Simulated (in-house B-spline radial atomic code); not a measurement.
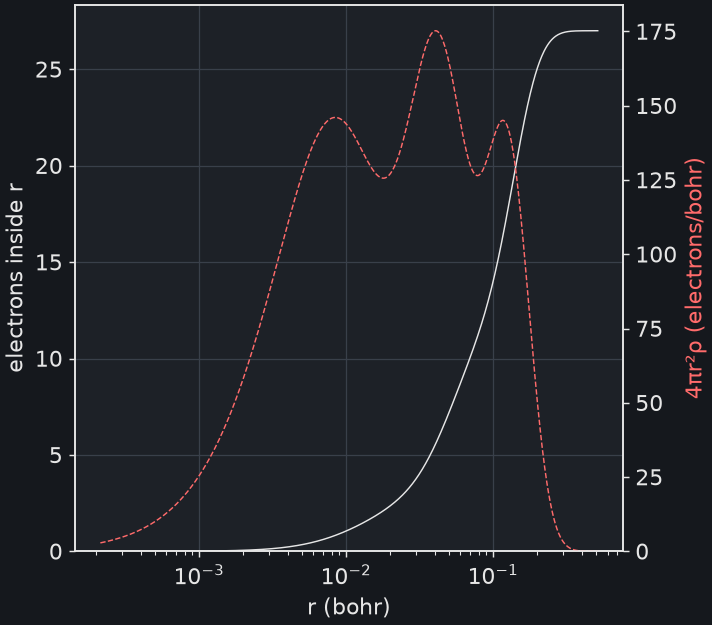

System: the plutonium ion Pu⁶⁷⁺, configuration [Ar] 3d9 (open shells shared over both j by 2j + 1). The calculation used an in-house B-spline radial code at this level: Dirac-Hartree-Fock, average of configuration, Fermi nucleus, basis-set limit.

The plot shows the number of electrons inside radius r (solid) and the radial density 4πr²ρ (dashed).

What does the plot show?

Answer. The count levels off at 27 electrons. Half of them lie within 0.0964 bohr, 90 % within 0.187 bohr and 99 % within 0.268 bohr. The radial density has minima at 0.018 and 0.078 bohr, where the count stands at 2.1 and 11.2; these part the shells that the density resolves.

Timing: a run of the calculation behind this needed 0.53 s (wall time) on one thread (processor not recorded).
